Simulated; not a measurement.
## Electronic structure of AlH8NO3Si in real space

The calculation's input:

```
crystal:
  periodic: [false, false, false]
  atoms:
    - {symbol: Al, position_ang: [0.537935, 0.013775, 0.644891]}
    - {symbol: "N", position_ang: [-0.572713, 1.050892, 1.953601]}
    - {symbol: O, position_ang: [1.129877, -1.257328, 1.648148]}
    - {symbol: O, position_ang: [1.586444, 1.337584, 0.288960]}
    - {symbol: O, position_ang: [-0.639442, -0.443473, -0.535844]}
    - {symbol: Si, position_ang: [-1.442239, -0.604235, -1.945057]}
    - {symbol: H, position_ang: [-0.185478, 1.994858, 1.996183]}
    - {symbol: H, position_ang: [-0.504933, 0.624466, 2.878027]}
    - {symbol: H, position_ang: [-1.555059, 1.104187, 1.686093]}
    - {symbol: H, position_ang: [1.062478, -2.180239, 1.403156]}
    - {symbol: H, position_ang: [2.443879, 1.231308, -0.122898]}
    - {symbol: H, position_ang: [-0.665898, -0.063435, -3.108129]}
    - {symbol: H, position_ang: [-1.747021, -2.042945, -2.233852]}
    - {symbol: H, position_ang: [-2.751567, 0.128646, -1.898847]}
basis:
  gaussian: {orbitals: def2-SVPD}
hamiltonian: {xc: {name: PBE0}}
output: {forces: true, orbitals: {seedname: orbitals}}
```

Run with:

```sh
dft run input.yaml --threads 2 --pin off --max-ram 6090MiB --events-out events.jsonl --progress --plain --runs-dir runs
```

Geometry: PBE0-D4/def2-SVP.

The calculation used an electronic-structure code, isolated molecule in a Gaussian basis; Kohn-Sham density functional theory, functional PBE0.

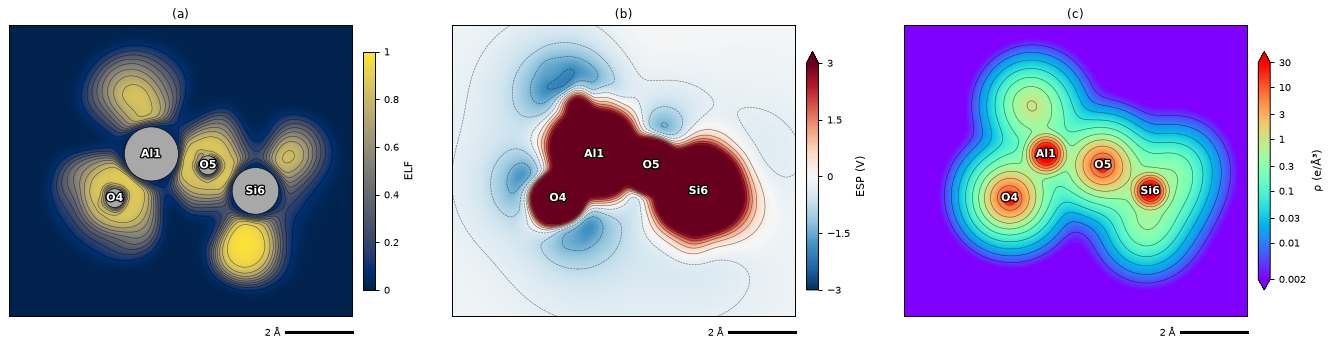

Figure 1. (a) ELF; (b) electrostatic potential; (c) total electron density on the plane of atoms O4, Al1 and O5. Grey discs cover the atomic cores in the ELF map.

**What does the map show?**

- The plane passes through Al, O and Si nuclei.
- Si–O (1.63 Å): ρ is about 1.1 e/Å³ halfway; the ELF peaks at about 0.85 between the atoms; a polar covalent bond.
- Al–O (1.73 Å): ρ at the midpoint is about 0.81 e/Å³; the ELF peaks at about 0.90 in the valence shell of O, 0.6 Å from its nucleus, and is about 0.45 at the midpoint.
- The ELF also peaks beside O4, O5 and O3, away from the bonds: lone-pair regions.
- In this plane, outside the dense part of the molecule, the potential is most negative (−2.1 V) near O3, which lies off the plane.

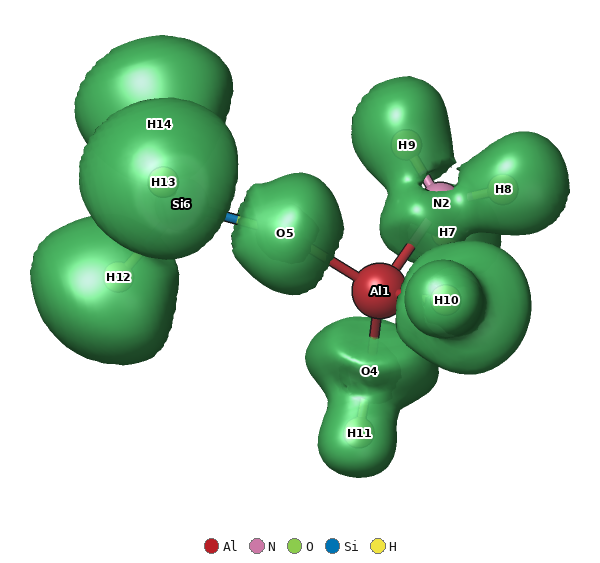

Figure 2. Isosurface of the electron localisation function at 0.75 (green), seen at a tilt. Only the valence region is drawn (cores and ρ < 0.01 e/Å³ removed).

**Where are the electrons localised?**

At this value the surface marks out three regions around hydrogen nuclei, one region wrapped around O (its valence shell), one joined region spread over several atoms (H, N), in which their bonds and any lone pairs are merged and two joined regions spread over several atoms (H, O), in which their bonds and any lone pairs are merged. Along the contacts the grid gives the following. Al–O (1.72 Å): the ELF peaks at about 0.90 in the valence shell of O, 0.6 Å from its nucleus, and is about 0.40 at the midpoint.

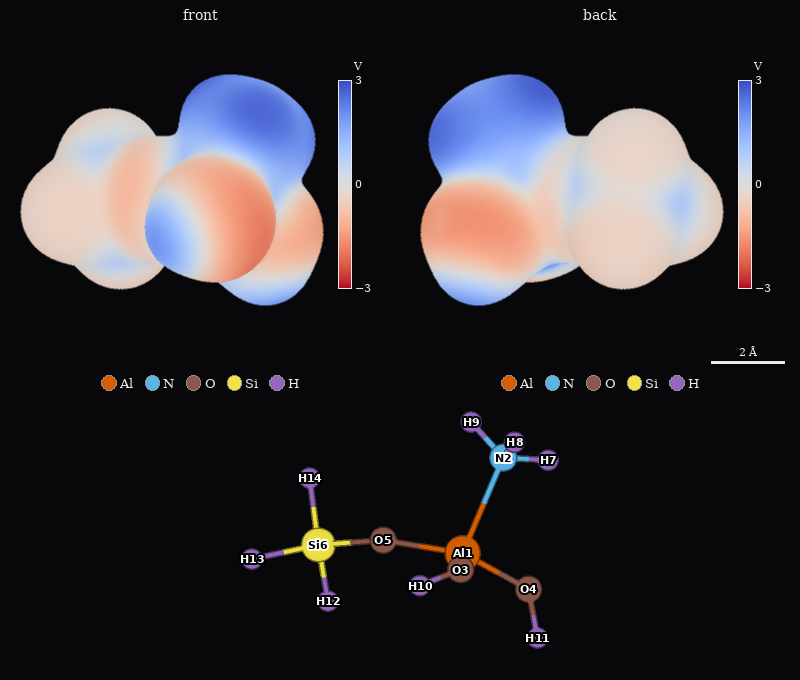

Figure 3. The molecular electrostatic potential painted on the density surface at 0.002 e/bohr³, seen from the front and from behind; the colour scale runs from red (negative) to blue (positive). The bare structure is drawn below in the same view.

**Describe the electrostatic potential map.**

The most negative region (about −1.8 V) lies over O3, the most positive (about +2.7 V) over H8 and H9. O3 is a likely acceptor of a hydrogen bond.

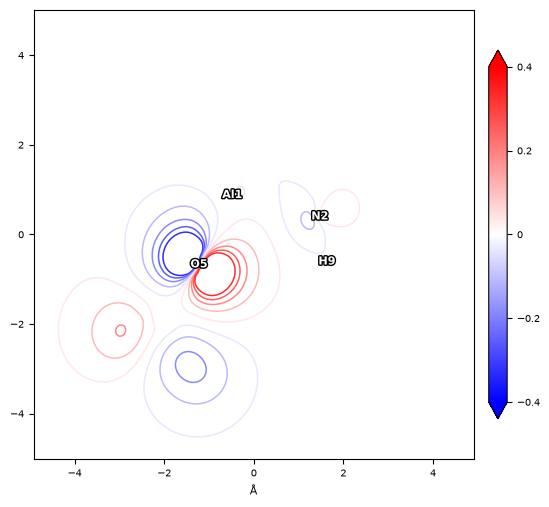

Figure 4. The HOMO−1 on the plane of atoms Al1, N2 and H9 (values in Å⁻³ᐟ²; the overall sign is arbitrary).

**Where does this orbital lie, and at what energy?**

Its weight (Hirshfeld) is mainly on O5 (about 35 %), Si6 (about 20 %), H14 (about 20 %) and H12 (about 5 %). Its energy is −8.10 eV.

Time and hardware: the run behind this (14 atoms in its input) took 17 s on 2 threads of Arm Neoverse V1. The host was shared with other jobs. The program was a development build.
